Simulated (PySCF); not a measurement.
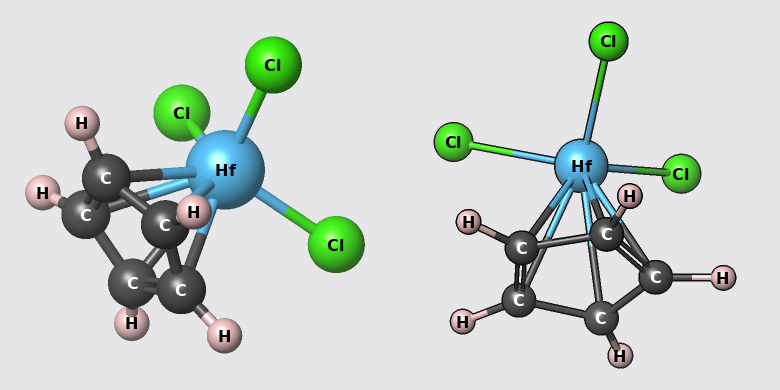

Both panels show the same species.

Charge 0, singlet. The computed structure is the end point of a PBE0-D3(BJ)/def2-SVP optimisation. No frequency run is at hand to confirm it as a minimum.

Identify the structure.

Formula C₅H₅Cl₃Hf. As SMILES it reads `[Cl][Hf+]1234([Cl])([Cl])<-[cH]5[cH]->1[cH]->2[cH-]->3[cH]->45`.

Cost: the PBE0-D3(BJ)/def2-SVP geometry optimisation behind this needed 9.1 min (wall time) on one thread of Intel Xeon at 2.5 GHz. Shared host.
